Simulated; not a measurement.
# How the smearing shapes the phonons of LaHg (Pm-3m)

Aim: see how the phonons of LaHg (Pm-3m) along the first symmetry line respond to the electronic smearing.

Main program and level: unnamed code; DFT PBEsol, scalar-relativistic, plane waves, PAW.

## (1) Set-up

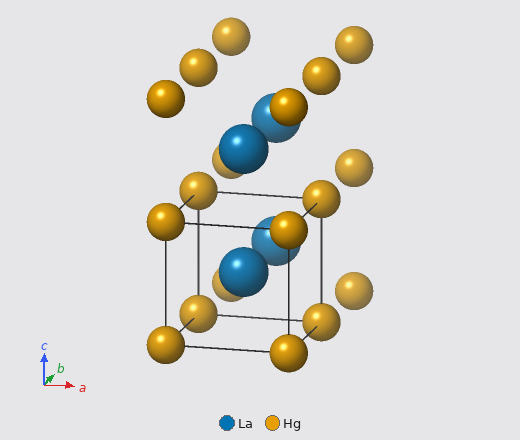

Start, viewed slightly off an axis; lanthanum blue, mercury orange. 1×2×2 cells are drawn. Some periodic images of atoms are drawn too.

As a file:

```cif
data_structure
_symmetry_space_group_name_H-M 'Pm-3m'
_symmetry_Int_Tables_number 221
_cell_length_a 3.8640
_cell_length_b 3.8640
_cell_length_c 3.8640
_cell_angle_alpha 90.000
_cell_angle_beta 90.000
_cell_angle_gamma 90.000
_cell_volume 57.69
loop_
_atom_site_label
_atom_site_type_symbol
_atom_site_symmetry_multiplicity
_atom_site_Wyckoff_symbol
_atom_site_fract_x
_atom_site_fract_y
_atom_site_fract_z
_atom_site_occupancy
La1 La 1 b 0.50000 0.50000 0.50000 1
Hg1 Hg 1 a 0.00000 0.00000 0.00000 1
```

## (2) Relaxing cell and atoms

The structure is brought to rest under this functional.

Contents of input.yaml:

```yaml
crystal:
  lattice:
    - [3.864, 0.0, 0.0]
    - [0.0, 3.864, 0.0]
    - [0.0, 0.0, 3.864]
  atoms:
    - { symbol: La, position: [0.5, 0.5, 0.5] }
    - { symbol: Hg, position: [0.0, 0.0, 0.0] }
kpoints:
  mp_grid: { grid: [8, 8, 8] }
hamiltonian:
  xc: pbesol
scf:
  occupations: { method: gaussian, width: 0.1 }
output:
  forces: true
  stress: true
  eigenvalues: true
  write_density: true
  write_potential: true
  elf: true
  volumetric_format: npy
relax:
  adjacent_minimum: "off"
  f_tol: 0.005
  max_steps: 80
  cell: { stress_tol: 0.05 }
```

The run is started by

```bash
dft run input.yaml --threads 4 --pin off --max-ram 8192MiB --backend cpu --events-out ev --progress --plain --runs-dir out
```

Numbers of over 12 decimals in the logs are rounded to 6 here.

What it wrote:

```text
[the first part of the log is left out]
  E_xc         = -358.387256
  E_vxc        = -410.389225  (∫ρ·V_xc dr)
  E_paw        = -15128.392216  (= ΣΔE_a)
  E_vpaw       = -507.694462  (= ΣTr[D̂ρ^β])
  E_aug_tail   = 0.000879  (compensation charges beyond the density's cutoff)
  E_ewald      = -3432.246214
  E_core_change = 0.498161  (= ΣΔE_core)
  E_smearing   = -0.017456  (= −TS)
  E_closure    = -0.000000  (closes the sum)
  Σ components = -19830.377914   (vs F -19830.377914, Δ=0.00e0)
--- Forces (eV/Å), atoms counted from 1 ---
  atom   1  La     0.00000000     0.00000000     0.00000000
  atom   2  Hg    -0.00000000    -0.00000000     0.00000000
  max |Σ_I F_I| component: 5.85e-30 eV/Å
--- Stress (GPa, compression-positive) ---
       -0.010406       0.000000       0.000000
       -0.000000      -0.010406       0.000000
        0.000000       0.000000      -0.010406
  P = ⅓ Tr σ = -0.0104 GPa (-0.104 kbar)
--- Band table (eV; the first three rows and the last of 35) ---
  k-point 0: bands = ["-101.6651", "-50.0229", "-50.0229", "-50.0229", "-19.3059", "-2.7208", "-2.7208", "-2.7208", "6.1462", "6.1462", "6.5913", "6.5913", "6.5913", "6.6647", "13.6784", "13.6784", "15.1931", "15.1931", "15.1931", "15.3009"]
  k-point 1: bands = ["-101.6651", "-50.0231", "-50.0229", "-50.0229", "-19.2981", "-2.8365", "-2.7144", "-2.7144", "6.1639", "6.2221", "6.5895", "6.5895", "6.5968", "6.9114", "13.6574", "13.7295", "15.0553", "15.1697", "15.1697", "15.2905"]
  k-point 2: bands = ["-101.6651", "-50.0236", "-50.0228", "-50.0228", "-19.2791", "-3.1009", "-2.6988", "-2.6988", "6.2072", "6.4012", "6.5867", "6.5867", "6.6104", "7.5904", "13.2185", "13.6047", "14.9815", "15.0504", "15.0504", "15.2653"]
  k-point 34: bands = ["-101.6651", "-50.0240", "-50.0240", "-50.0240", "-19.1541", "-3.2266", "-3.2266", "-3.2266", "6.5535", "6.5535", "6.5535", "6.9468", "6.9468", "10.9651", "11.5434", "11.5434", "11.5434", "15.3333", "15.3333", "15.3333"]
--- Relaxed structure (3 steps of the walk, 3 accepted, 1 SCFs on fresh bases) ---
  F+E_penalty+E_count = -19830.37791371 eV   max|allowed force component| = 3.123e-30 eV/Å   (the final SCF, on the basis selected at the relaxed cell)
  cell:  # Å, volume = 56.6702 Å³
    - [3.841064, 0, 0]
    - [0, 3.841064, 0]
    - [0, 0, 3.841064]
  atoms:
    - { symbol: La, position: [0.5, 0.5, 0.5] }
    - { symbol: Hg, position: [0, 0, 0] }
```

Elapsed: 3.3 s, on 4 threads of Arm Neoverse V1, shared host; peak memory 0.39 GiB; 12 s of CPU time.

The steps of the relaxation:

```tsv
step	energy less that of the first step (eV)	largest force component (eV/Å)	pressure (GPa)	volume (Å³)
1	0.0000	0.0000	-1.01	57.69
2	-0.0031	0.0000	0.37	56.31
3	-0.0034	0.0000	-0.01	56.67
4	-0.0033	0.0000	-0.01	56.67
```

The log counts 1 steps on a newly chosen plane-wave basis, not all of them marked here; energy and pressure can jump at such steps.

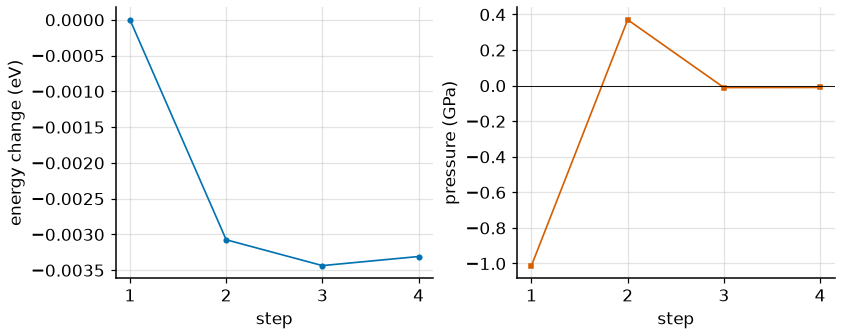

Energy and pressure along the relaxation.

```tsv
conventional cell, symmetrised	before	after	change
a (Å)	3.864	3.841	-0.6 %
b (Å)	3.864	3.841	-0.6 %
c (Å)	3.864	3.841	-0.6 %
volume (Å³/atom)	28.85	28.34	-1.8 %
```

Final coordinates:

```
La Hg
1.0
     3.84106    0.00000    0.00000
     0.00000    3.84106    0.00000
     0.00000    0.00000    3.84106
La Hg
1 1
Direct
  0.50000 0.50000 0.50000
  0.00000 0.00000 0.00000
```

This step gave:

```yaml
pressure: -0.01041 GPa
volume_per_atom: 28.34 Å³
metallic_on_mesh: yes
gap_on_the_k_mesh: 0 eV
```

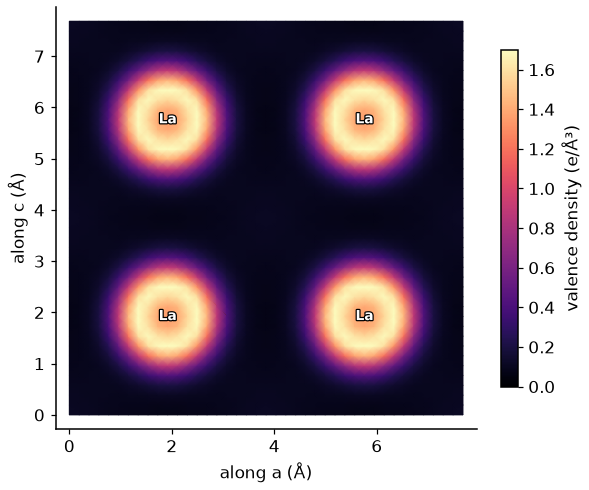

Valence density in the ac plane at fractional y = 0.500, with atoms of La within 0.2 Å of it. It is the smooth field of the valence electrons, not physical close to the nuclei.

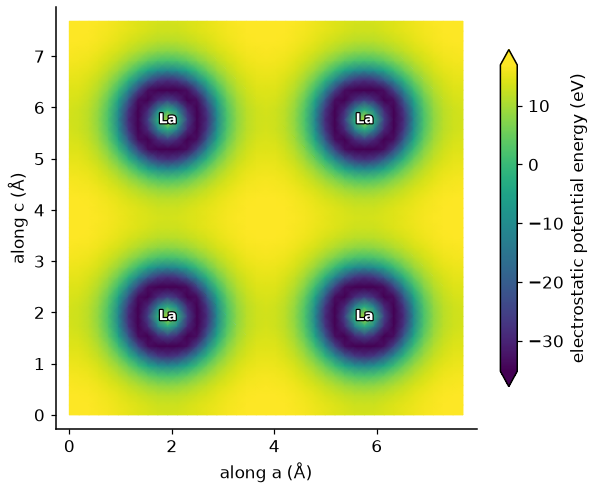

Electrostatic potential energy in the ac plane at fractional y = 0.500, with atoms of La within 0.2 Å of it. With pseudopotentials it is smooth inside the atoms' cores, unlike the true potential.

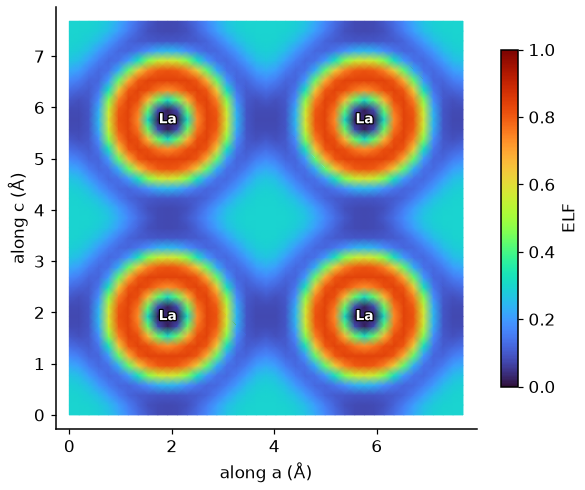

ELF in the ac plane at fractional y = 0.500, with atoms of La within 0.2 Å of it. It is the smooth field of the valence electrons, not physical close to the nuclei.

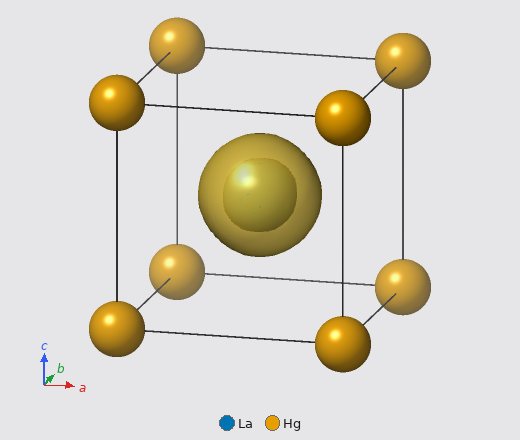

Surface of ELF = 0.76.

The largest force is now zero by symmetry and the largest stress component 0.010 GPa, small enough for phonons.

## (3) Phonons along a line: Fermi–Dirac smearing of 0.1 eV

Each wavevector is solved by itself, so no interpolation smooths a dip of the branch.

Contents of input.yaml:

```yaml
crystal:
  lattice:
    - [3.8410644394, 0.0, 0.0]
    - [0.0, 3.8410644394, 0.0]
    - [0.0, 0.0, 3.8410644394]
  atoms:
    - { symbol: La, position: [0.5, 0.5, 0.5] }
    - { symbol: Hg, position: [0.0, 0.0, 0.0] }
kpoints:
  mp_grid: { grid: [12, 12, 12] }
hamiltonian:
  xc: pbesol
scf:
  occupations: { method: fermi_dirac, width: 0.1 }
output:
  eigenvalues: true
phonons:
  method: dfpt
  qpoints:
    - [0, 0, 0]
    - [0.0, 0.083333333, 0.0]
    - [0.0, 0.166666667, 0.0]
    - [0.0, 0.25, 0.0]
    - [0.0, 0.333333333, 0.0]
    - [0.0, 0.416666667, 0.0]
    - [0.0, 0.5, 0.0]
```

What it wrote:

```text
The run solves and reports these wavevectors of phonons.qpoints, in the list's order, at another value: [0.0, 0.083333333, 0.0] as [0.0, 0.083333, 0.0], [0.0, 0.166666667, 0.0] as [0.0, 0.166667, 0.0], [0.0, 0.333333333, 0.0] as [0.0, 0.333333, 0.0], [0.0, 0.416666667, 0.0] as [0.0, 0.416667, 0.0].
[...]
Crystal: 2 atoms, lattice volume = 56.670 Å³
Basis set: ecut = 420 eV, 1141 PW (Γ), exchange–correlation on 54×54×54 points (8 copies of the dense FFT grid, shifted against one another)
Bands: 20, of which v1, the nominal top of the filled ones, is band 16 counted from 1 (15 counted from 0)
Symmetry: 48 space group operations
k-points: 84 of 1728
[...]
SCF iter   1: F=—  HF=-19830.422064 eV  |F-HF|=—  |Δ(HF+E_count)|=         —  Δρ=2.78e-3  dr2=3.01e-3  ethr=1.77e-3  ⟨swp⟩=4.1  Hψ=6701  notcnv=0
[...]
SCF iter   8: F=-19830.420959 eV  HF=-19830.420959 eV  |F-HF|=0.00e0  |Δ(HF+E_count)|=    0.00e0  Δρ=7.71e-8  dr2=3.15e-12  ethr=1.00e-12  ⟨swp⟩=6.9  Hψ=8377  notcnv=0
SCF 1 converged in 8 iterations: F = -19830.420959 eV  dr2 = 3.15e-12
[...]
NSCF: frozen V_eff on 84 k-points
WARN: eigensolver did not converge (k=7): 1 band(s) unlocked after 20 sweeps at ethr=1.06e-12 eV (storage-precision floor; scheduled 1.00e-12 eV) (lowest unlocked band 19, counted from 0; max residual 5.20e-5 eV among the unlocked bands, 5.20e-5 eV over every band; other slots of this pass that fall short are told together in one closing line; warning suppressed until the next SCF loop or pass starts)
WARN: eigensolver did not converge in 10 slots of this pass, the one above among them; of largest residual over every band (k=35): 1 band(s) unlocked (lowest unlocked band 19, counted from 0; max residual 1.68e-3 eV among the unlocked bands, 1.68e-3 eV over every band); of lowest unlocked band (k=7): band 19
[...]
DFPT response loops at q = (0, 0, 0) (fractional): preconditioner auto → Kerker (q_TF=auto, 2.467 Å⁻¹) (partly filled bands, converged f_vac=0.000); β = 1.00, the filter's whole step (`scf.mixing.beta` (0.50) is not read by the response loops under this deck's `scf.mixing.preconditioner`; to damp them name `kerker` or `kerker_dos`, under which they read `scf.mixing.beta`, and type it under 1.00, their step now; both keys bind the ground state too); Broyden in place of MSR1
[...]
SCF converged after 8 iterations
Free energy (F): -19830.420959 eV
[...]
Internal energy: -19830.339597 eV  (E = F + TS)
E sigma→0 (E₀):  -19830.380278 eV
Entropy (-TS):   -0.081362 eV (-40.681 meV/atom)
Fermi energy:    13.728476 eV
[...]
--- Band table (eV; the first three rows and the last of 84) ---
  k-point 0: bands = [... 12 lower, 6.5701, 6.6548, 13.6872, 13.6872, 15.2013, 15.2013, 15.2013, 15.3089]
  k-point 1: bands = [... 12 lower, 6.5726, 6.7659, 13.6778, 13.7228, 15.1367, 15.1919, 15.1919, 15.3041]
  k-point 2: bands = [... 12 lower, 6.5796, 7.0855, 13.6517, 13.6910, 14.9892, 15.1533, 15.1533, 15.2910]
  k-point 83: bands = [... 12 lower, 6.9246, 10.9496, 11.5433, 11.5433, 11.5433, 15.3426, 15.3426, 15.3426]
--- Phonons (Γ-DFPT): 2 representative perturbations + reference (Σ response iterations 6) ---
  ASR residual: 2.951e-4 → 0.000e0 eV/Å²; symmetrization residual: 1.005e-5 eV/Å²
  ASR residual per site (eV/Å²): 2.95e-4 1.09e-4
  Γ frequencies (cm⁻¹): 0.00 0.00 0.00 79.82 79.82 79.82
  non-analytic LO–TO correction: not included (Born effective charges unavailable; polar crystals: no LO–TO splitting at Γ)
--- Phonons (arbitrary-q DFPT): 7 explicit q-points ---
  q = [0, 0, 0] (of the zone-centre solve; hermiticity 1.05e-5, symmetrization 4.07e-11): -0.00 -0.00 0.00 79.82 79.82 79.82
  q = [0, 0.083333, 0] (4 solved perturbations in 1848 linear systems a pass and spin channel, the states on 588 of 1728 k-point pairs; hermiticity 9.96e-6, symmetrization 9.46e-11): 11.60 11.60 18.79 79.58 79.58 79.82
[...]
sum rule: each row above includes the acoustic sum rule's correction from the zone centre's row sums; it moved no ω² by more than (0.76 cm⁻¹)²
```

Elapsed: 5.5 min, on 4 threads; peak memory 1.8 GiB; 21 min of CPU time.

The column dr2 measures how far the density is from self-consistency, as an energy; F and HF (Harris–Foulkes) agree once it is small.

Each wavevector solved by linear response. Frequency against |q| along the line:

```tsv
|q| along the line (Å⁻¹)	mode 1 = mode 2 (cm⁻¹)	mode 3 (cm⁻¹)	mode 4 = mode 5 (cm⁻¹)	mode 6 (cm⁻¹)
0.000	0	0	79.8	79.8
0.136	11.6	18.8	79.6	79.8
0.273	22.8	35.6	78.9	82.2
0.409	33.5	48.2	76.9	87.2
0.545	43.4	56.4	74.4	92.1
0.682	51.0	61	72.0	95.3
0.818	53.9	62.6	71.1	96.4
```

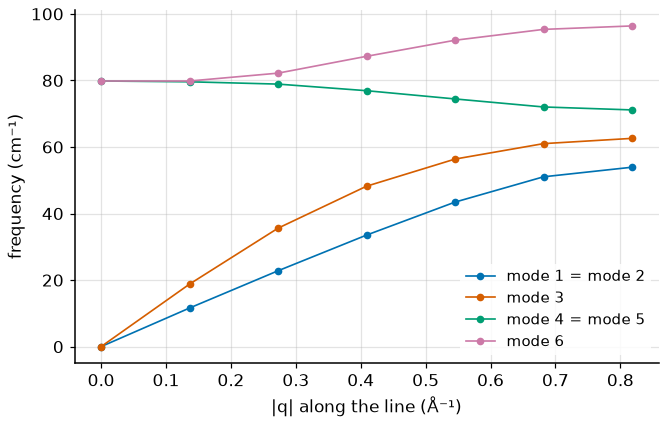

Frequency, plotted against |q| along the line.

## (4) Wavevectors along a line: Fermi–Dirac smearing of 0.25 eV

Each wavevector is solved by itself, so no interpolation smooths a dip of the branch.

input.yaml: that of step 3 with these lines changed.

```diff
@@ -13,3 +13,3 @@
 scf:
-  occupations: { method: fermi_dirac, width: 0.1 }
+  occupations: { method: fermi_dirac, width: 0.25 }
 output:
```

Wider smearing eases the sum over k-points of a metal but moves the result away from its zero-temperature value.

What it wrote:

```text
band count auto-derived: 21 (N_el = 31.0; filled up to band 16; 20 by the electrons, moments and atoms)
[...]
Crystal: 2 atoms, lattice volume = 56.670 Å³
Basis set: ecut = 420 eV, 1141 PW (Γ), exchange–correlation on 54×54×54 points (8 copies of the dense FFT grid, shifted against one another)
Bands: 21, of which v1, the nominal top of the filled ones, is band 16 counted from 1 (15 counted from 0)
Symmetry: 48 space group operations
k-points: 84 of 1728
[...]
SCF iter   1: F=—  HF=-19830.612440 eV  |F-HF|=—  |Δ(HF+E_count)|=         —  Δρ=4.18e-3  dr2=8.17e-3  ethr=1.77e-3  ⟨swp⟩=4.8  Hψ=14831  notcnv=0
automatic band count: the SCF goes on with 26 bands, as 21 were too few: the levels above may hold too much charge
[...]
SCF iter   2: F=—  HF=-19830.610132 eV  |F-HF|=—  |Δ(HF+E_count)|=   2.31e-3  Δρ=1.50e-3  dr2=6.94e-4  ethr=2.63e-5  ⟨swp⟩=2.5  Hψ=4475  notcnv=0
[...]
SCF iter   9: F=-19830.609975 eV  HF=-19830.609975 eV  |F-HF|=7.28e-12  |Δ(HF+E_count)|=  7.28e-12  Δρ=3.69e-8  dr2=1.06e-12  ethr=1.00e-12  ⟨swp⟩=5.5  Hψ=8727  notcnv=0
SCF 1 converged in 9 iterations: F = -19830.609975 eV  dr2 = 1.06e-12
[...]
SCF converged after 9 iterations
Free energy (F): -19830.609975 eV
[...]
Internal energy: -19830.172713 eV  (E = F + TS)
E sigma→0 (E₀):  -19830.391344 eV
Entropy (-TS):   -0.437263 eV (-218.631 meV/atom)
Fermi energy:    13.696470 eV
[...]
--- Band table (eV; the first three rows and the last of 84) ---
  k-point 0: bands = [... 12 lower, 6.5481, 6.6465, 13.7057, 13.7057, 15.3012, 15.3012, 15.3012, 15.4208, ... 6 higher]
  k-point 1: bands = [... 12 lower, 6.5506, 6.7579, 13.6965, 13.7408, 15.2326, 15.2892, 15.2892, 15.4157, ... 6 higher]
  k-point 2: bands = [... 12 lower, 6.5575, 7.0781, 13.6709, 13.7056, 15.0777, 15.2403, 15.2403, 15.4017, ... 6 higher]
  k-point 83: bands = [... 12 lower, 6.9009, 10.9382, 11.5470, 11.5470, 11.5470, 15.4557, 15.4557, 15.4557, ... 6 higher]
[...]
ASR residual: 6.374e-4 → 0.000e0 eV/Å²; symmetrization residual: 5.933e-6 eV/Å²
  ASR residual per site (eV/Å²): 6.37e-4 2.34e-4
  Γ frequencies (cm⁻¹): 0.00 0.00 0.00 81.98 81.98 81.98
[...]
--- Phonons (arbitrary-q DFPT): 7 explicit q-points ---
[...]
```

Wall time 7.2 min (4 threads); peak memory 2.2 GiB.

Each wavevector solved by linear response. The frequency by |q| along the line:

```tsv
|q| along the line (Å⁻¹)	mode 1 = mode 2 (cm⁻¹)	mode 3 (cm⁻¹)	mode 4 = mode 5 (cm⁻¹)	mode 6 (cm⁻¹)
0.000	0	0	82.0	82.0
0.136	11.7	18.6	81.5	82.7
0.273	23.2	35.2	80.3	85.5
0.409	34.2	48.2	78.1	90.6
0.545	44.2	56.7	75.3	96.5
0.682	52.1	61.3	72.2	102
0.818	55.4	62.7	70.6	104
```

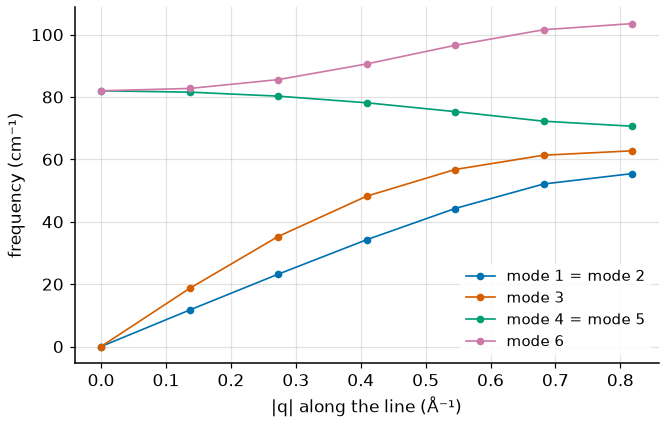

Frequency against |q| along the line.

Against step 3 (now smearing width 0.25 eV), the free energy moves by -94.5 meV an atom.

(Continued in part 2 of 2.)

[Logs are printed without paths, hosts, clocks, repeated set-up lines and the standing remarks that a program may print on its own settings, such as how far it seeks lower states.]

[Hosts, paths, dates, database ids (printed as entryN), source tags and the programs' standing remarks are cut or masked in the printed files.]
